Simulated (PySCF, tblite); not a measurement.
# C4H14B2FN: geometry, infrared bands and NMR shifts

What infrared bands and NMR shifts should C4H14B2FN (`BCC(C)(C)[B@H-]([NH3+])F`) show?

Programs: tblite 0.8.0 and PySCF 2.14.0, with density-fitted response routines of our own. Each step states its level of theory. These are calculated values for one molecule in the gas phase, unless marked as measured. Atoms are numbered from 0 throughout.

## (1) The molecule as given

22 atoms, charge 0, multiplicity 1; geometry from: force field or distance geometry start.

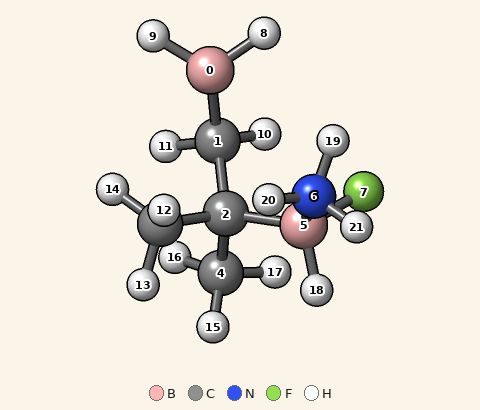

The starting geometry (boron pink, carbon grey, nitrogen blue, fluorine green, hydrogen white), atoms numbered.

## (2) Geometry optimisation with GFN2-xTB

The job: settings as JSON, then the geometry in Å.

```
{"job": {"kind": "relax", "xc": "GFN2-xTB", "basis": "xTB"}, "charge": 0, "multiplicity": 1}
B     -1.712000     1.302800     0.775500
C     -1.453100     0.120100    -0.220600
C     -0.059300    -0.473100    -0.127100
C      0.152600    -0.976800     1.236500
C     -0.122500    -1.698000    -1.026600
B      1.066400     0.424600    -0.731200
N      1.722100     1.410700     0.182100
F      0.584700     1.191000    -1.888000
H     -1.659000     2.398300     0.335000
H     -2.567100     1.132900     1.595800
H     -1.643600     0.445100    -1.250200
H     -2.170800    -0.720300     0.000800
H      0.719000    -0.374000     1.945100
H      0.683000    -1.975100     1.152100
H     -0.853700    -1.164800     1.718200
H      0.779600    -2.297300    -0.810500
H     -1.064200    -2.209500    -0.811200
H     -0.099300    -1.321400    -2.072100
H      1.914900    -0.292100    -1.161500
H      1.224600     2.339500     0.171800
H      1.868200     1.137000     1.173900
H      2.679000     1.619800    -0.188800
```

On the command line:

```bash
OMP_NUM_THREADS=1 python probes_run.py task.json out
```

One launch serves the whole session: the jobs run in the order shown.

Log:

```text
step      E/eV     max force
  0    -702.27014    4.028
  1    -702.78517    1.682
  2    -702.97510    1.169
  3    -703.10625    0.675
  4    -703.20484    0.755
  5    -703.24740    0.555
  6    -703.27870    0.418
  7    -703.30548    0.430
  8    -703.32048    0.351
  9    -703.33568    0.362
 10    -703.34839    0.295
 11    -703.35998    0.231
 12    -703.36873    0.201
 13    -703.37531    0.225
 14    -703.38386    0.260
 15    -703.39767    0.300
 16    -703.41651    0.414
 17    -703.43729    0.418
 18    -703.45693    0.315
 19    -703.47403    0.366
 20    -703.49020    0.315
 21    -703.50686    0.351
 22    -703.52248    0.416
 23    -703.53976    0.633
 24    -703.55938    0.596
 25    -703.57407    0.295
 26    -703.58247    0.240
 27    -703.58706    0.272
 28    -703.59177    0.335
 29    -703.59600    0.209
 30    -703.60161    0.116
 31    -703.60345    0.127
 32    -703.60901    0.148
 33    -703.61326    0.179
 34    -703.61796    0.145
 35    -703.62065    0.106
 36    -703.62265    0.100
 37    -703.62477    0.123
 38    -703.62734    0.154
 39    -703.62970    0.121
 40    -703.63135    0.084
 41    -703.63246    0.084
 42    -703.63356    0.079
 43    -703.63487    0.093
 44    -703.63629    0.099
 45    -703.63750    0.086
 46    -703.63837    0.068
 47    -703.63918    0.061
 48    -703.64020    0.066
 49    -703.64111    0.068
 50    -703.64178    0.051
 51    -703.64223    0.051
 52    -703.64263    0.046
 53    -703.64310    0.047
 54    -703.64363    0.054
 55    -703.64416    0.053
 56    -703.64471    0.058
 57    -703.64531    0.059
 58    -703.64591    0.047
 59    -703.64634    0.031
 60    -703.64660    0.034
 61    -703.64681    0.032
 62    -703.64702    0.030
 63    -703.64723    0.035
 64    -703.64743    0.034
 65    -703.64763    0.039
 66    -703.64789    0.040
 67    -703.64823    0.041
 68    -703.64856    0.051
 69    -703.64890    0.048
 70    -703.64923    0.037
 71    -703.64955    0.040
 72    -703.64982    0.037
 73    -703.65002    0.039
 74    -703.65018    0.029
 75    -703.65033    0.033
 76    -703.65046    0.024
 77    -703.65060    0.027
 78    -703.65070    0.026
 79    -703.65082    0.026
 80    -703.65095    0.022
 81    -703.65110    0.025
 82    -703.65125    0.025
 83    -703.65139    0.021
 84    -703.65147    0.017
 85    -703.65152    0.012
 86    -703.65156    0.013
 87    -703.65160    0.012
 88    -703.65163    0.015
 89    -703.65166    0.014
 90    -703.65170    0.012
 91    -703.65175    0.016
 92    -703.65180    0.016
 93    -703.65185    0.013
 94    -703.65189    0.014
 95    -703.65193    0.016
 96    -703.65199    0.020
 97    -703.65205    0.020
 98    -703.65210    0.013
 99    -703.65214    0.013
100    -703.65217    0.016
101    -703.65222    0.015
102    -703.65228    0.018
103    -703.65234    0.017
104    -703.65242    0.019
105    -703.65253    0.025
106    -703.65269    0.025
107    -703.65282    0.019
108    -703.65290    0.017
109    -703.65294    0.015
110    -703.65298    0.014
111    -703.65305    0.019
112    -703.65314    0.021
113    -703.65322    0.019
114    -703.65329    0.020
115    -703.65336    0.020
116    -703.65345    0.021
117    -703.65352    0.019
118    -703.65359    0.018
119    -703.65365    0.020
120    -703.65374    0.022
121    -703.65389    0.027
122    -703.65412    0.032
123    -703.65437    0.033
124    -703.65462    0.041
125    -703.65484    0.047
126    -703.65517    0.053
127    -703.65592    0.055
128    -703.65733    0.060
129    -703.65805    0.053
130    -703.65855    0.070
131    -703.65882    0.048
132    -703.65930    0.064
133    -703.65969    0.074
134    -703.66025    0.047
135    -703.66058    0.037
136    -703.66108    0.038
137    -703.66167    0.040
138    -703.66218    0.091
139    -703.66331    0.074
140    -703.66413    0.063
141    -703.66538    0.078
142    -703.66606    0.067
143    -703.66700    0.078
144    -703.66698    0.196
145    -703.66920    0.087
146    -703.67021    0.059
147    -703.67147    0.065
148    -703.67199    0.053
149    -703.67254    0.047
150    -703.67371    0.062
151    -703.67427    0.067
152    -703.67538    0.075
153    -703.67648    0.051
154    -703.67733    0.061
155    -703.67848    0.097
156    -703.67993    0.104
157    -703.68230    0.136
158    -703.68429    0.148
159    -703.68680    0.094
160    -703.68961    0.101
161    -703.69173    0.106
162    -703.69339    0.093
163    -703.69470    0.099
164    -703.69592    0.088
165    -703.69673    0.084
166    -703.69719    0.085
167    -703.69768    0.048
168    -703.69811    0.038
169    -703.69853    0.055
170    -703.69900    0.076
171    -703.69943    0.057
172    -703.69989    0.046
173    -703.70037    0.047
174    -703.70083    0.066
175    -703.70121    0.059
176    -703.70152    0.037
177    -703.70182    0.035
178    -703.70211    0.047
179    -703.70237    0.046
180    -703.70263    0.040
181    -703.70295    0.048
182    -703.70335    0.051
183    -703.70378    0.049
184    -703.70414    0.041
185    -703.70444    0.044
186    -703.70473    0.041
187    -703.70506    0.048
188    -703.70541    0.046
189    -703.70574    0.040
190    -703.70605    0.042
191    -703.70633    0.033
192    -703.70655    0.032
193    -703.70674    0.035
194    -703.70690    0.024
195    -703.70703    0.022
196    -703.70713    0.017
197    -703.70720    0.015
198    -703.70726    0.020
199    -703.70730    0.015
200    -703.70733    0.011
201    -703.70735    0.011
202    -703.70738    0.011
203    -703.70741    0.012
204    -703.70746    0.016
205    -703.70752    0.018
206    -703.70760    0.018
207    -703.70770    0.022
208    -703.70780    0.020
209    -703.70792    0.020
210    -703.70804    0.021
211    -703.70817    0.022
212    -703.70830    0.022
213    -703.70841    0.017
214    -703.70848    0.013
215    -703.70852    0.015
216    -703.70855    0.012
217    -703.70858    0.017
218    -703.70862    0.015
219    -703.70864    0.018
220    -703.70867    0.016
221    -703.70870    0.016
222    -703.70874    0.012
223    -703.70878    0.017
224    -703.70882    0.016
225    -703.70887    0.016
226    -703.70895    0.021
227    -703.70904    0.021
228    -703.70918    0.036
229    -703.70929    0.045
230    -703.70953    0.036
231    -703.70975    0.026
232    -703.70997    0.033
233    -703.71017    0.035
234    -703.71039    0.048
235    -703.71057    0.044
236    -703.71043    0.128
237    -703.71094    0.025
238    -703.71107    0.026
239    -703.71148    0.062
240    -703.71162    0.032
241    -703.71181    0.023
242    -703.71207    0.064
243    -703.71229    0.043
244    -703.71249    0.034
245    -703.71266    0.064
246    -703.71283    0.032
247    -703.71299    0.030
248    -703.71316    0.045
249    -703.71330    0.030
250    -703.71347    0.038
251    -703.71374    0.035
252    -703.71387    0.039
253    -703.71396    0.035
254    -703.71406    0.019
255    -703.71412    0.020
256    -703.71416    0.015
257    -703.71420    0.009
```

Wall time 1.4 s (1 thread of Arm Neoverse V2, shared host).

Along the way: (not every step is listed)

| step | energy from step 0 (eV) | largest force (eV/Å) |
| --- | --- | --- |
| 0 | 0.0000 | 4.0275 |
| 1 | -0.5150 | 1.6822 |
| 2 | -0.7050 | 1.1689 |
| 3 | -0.8361 | 0.6750 |
| 4 | -0.9347 | 0.7547 |
| 5 | -0.9773 | 0.5549 |
| 6 | -1.0086 | 0.4182 |
| 7 | -1.0353 | 0.4302 |
| 8 | -1.0503 | 0.3512 |
| 32 | -1.3389 | 0.1480 |
| 56 | -1.3746 | 0.0577 |
| 80 | -1.3808 | 0.0221 |
| 104 | -1.3823 | 0.0192 |
| 128 | -1.3872 | 0.0602 |
| 152 | -1.4052 | 0.0755 |
| 176 | -1.4314 | 0.0375 |
| 200 | -1.4372 | 0.0112 |
| 224 | -1.4387 | 0.0163 |
| 248 | -1.4430 | 0.0453 |
| 252 | -1.4437 | 0.0386 |
| 253 | -1.4438 | 0.0347 |
| 254 | -1.4439 | 0.0194 |
| 255 | -1.4440 | 0.0201 |
| 256 | -1.4440 | 0.0147 |
| 257 | -1.4441 | 0.0090 |

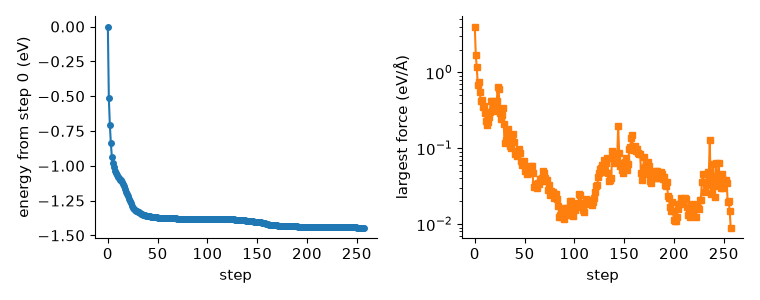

Energy and force, step by step.

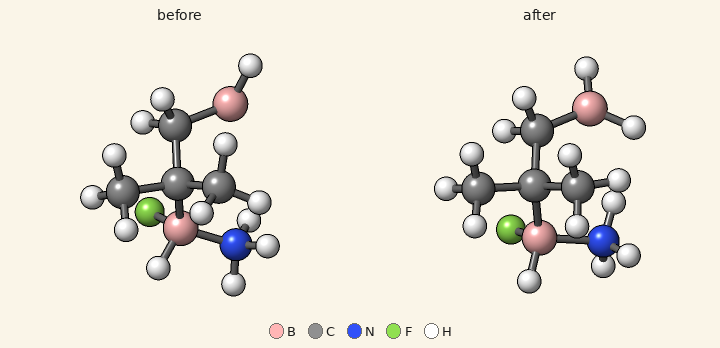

The geometry before (left) and after (right).

Distances of close pairs at the start and the end, largest changes first:

| bond | before (Å) | after (Å) | change (Å) |
| --- | --- | --- | --- |
| B5–N6 | 1.495 | 1.659 | +0.164 |
| C2–B5 | 1.561 | 1.643 | +0.081 |
| B5–F7 | 1.469 | 1.397 | -0.072 |
| C2–C3 | 1.469 | 1.534 | +0.065 |
| C3–H13 | 1.134 | 1.088 | -0.045 |
| C3–H14 | 1.131 | 1.090 | -0.041 |
| N6–H19 | 1.054 | 1.019 | -0.035 |
| N6–H21 | 1.047 | 1.015 | -0.032 |

The next job starts from the end point, and lists it.

## (3) Harmonic vibrations with GFN2-xTB

The job: settings as JSON, then the geometry in Å.

```
{"job": {"kind": "ir", "xc": "GFN2-xTB", "basis": "xTB"}, "charge": 0, "multiplicity": 1}
B     -1.643394     1.523141     0.605742
C     -1.365659     0.284873    -0.298338
C     -0.080305    -0.563416    -0.198092
C      0.103912    -1.074997     1.236271
C     -0.275860    -1.791098    -1.103069
B      1.235104     0.256055    -0.742450
N      1.616524     1.433598     0.362439
F      0.957985     1.027510    -1.873303
H     -2.595809     2.166870     0.375971
H     -0.998738     1.848186     1.536027
H     -1.471431     0.589454    -1.345328
H     -2.228781    -0.379614    -0.143405
H      0.135616    -0.262993     1.959432
H      1.026953    -1.646261     1.316578
H     -0.721678    -1.729960     1.515136
H      0.588585    -2.448144    -1.042047
H     -1.160678    -2.360353    -0.814497
H     -0.386433    -1.477983    -2.138398
H      2.223718    -0.391631    -0.899201
H      0.739541     1.894452     0.599072
H      2.047611     1.034901     1.187727
H      2.242807     2.086795    -0.097116
```

Log:

```text
mode    cm-1     km/mol
  1      35.7     13.00
  2      91.4      9.49
  3     147.8      0.28
  4     168.1     13.42
  5     181.9      1.53
  6     222.1      0.18
  7     239.8      3.96
  8     263.7      1.24
  9     271.5     10.36
 10     284.7     14.40
 11     342.0      4.60
 12     361.8      2.84
 13     382.6      8.42
 14     431.9      0.11
 15     493.4      1.38
 16     596.3     10.11
 17     628.2     33.78
 18     682.3     41.13
 19     723.0     52.81
 20     759.0     44.43
 21     849.9     45.21
 22     871.7    219.30
 23     917.9     12.14
 24     952.2     49.18
 25     962.2     26.96
 26     965.5     34.39
 27    1018.3      9.26
 28    1031.0      2.56
 29    1046.0    132.44
 30    1080.4      4.87
 31    1110.8    228.67
 32    1158.7      4.21
 33    1205.1    219.54
 34    1228.7     66.95
 35    1234.3     32.70
 36    1254.3     11.51
 37    1311.0     41.43
 38    1404.6      0.79
 39    1419.9      2.89
 40    1431.5     21.26
 41    1468.0     44.43
 42    1480.9     57.82
 43    1503.0      1.23
 44    1508.6      1.07
 45    1519.0      4.87
 46    1522.0      1.39
 47    2451.1    239.63
 48    2559.6    183.68
 49    2630.5    156.10
 50    2867.9     35.48
 51    2947.7     21.50
 52    2978.0     54.47
 53    2994.9     74.81
 54    3016.6     40.40
 55    3026.4     38.94
 56    3030.3     87.75
 57    3038.7     33.07
 58    3353.9    101.50
 59    3424.0     24.73
 60    3455.1     17.71
```

Run time: 0.63 s. Hardware: 1 thread of Arm Neoverse V2, shared host.

The strongest bands and the atoms that carry them (share of the mass-weighted mode):

| cm⁻¹ | km/mol | atoms |
| --- | --- | --- |
| 872 | 219.3 | H9 33 %, B0 22 %, H8 21 %, C1 11 % |
| 1046 | 132.4 | H18 73 %, B5 11 % |
| 1111 | 228.7 | H18 53 %, B5 31 % |
| 1205 | 219.5 | H19 32 %, H21 28 %, H20 24 %, N6 14 % |
| 2451 | 239.6 | H18 93 % |
| 2560 | 183.7 | H9 92 % |
| 2630 | 156.1 | H8 92 % |
| 3354 | 101.5 | H19 93 % |

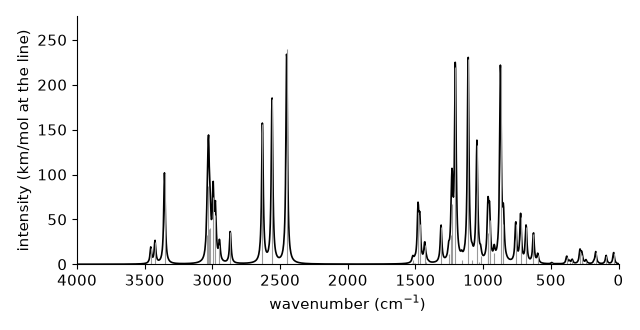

The infrared spectrum from these modes, unscaled. Lines are broadened to a width of 14 cm⁻¹ (Lorentzian).

(Part 1 of 2 ends here.)
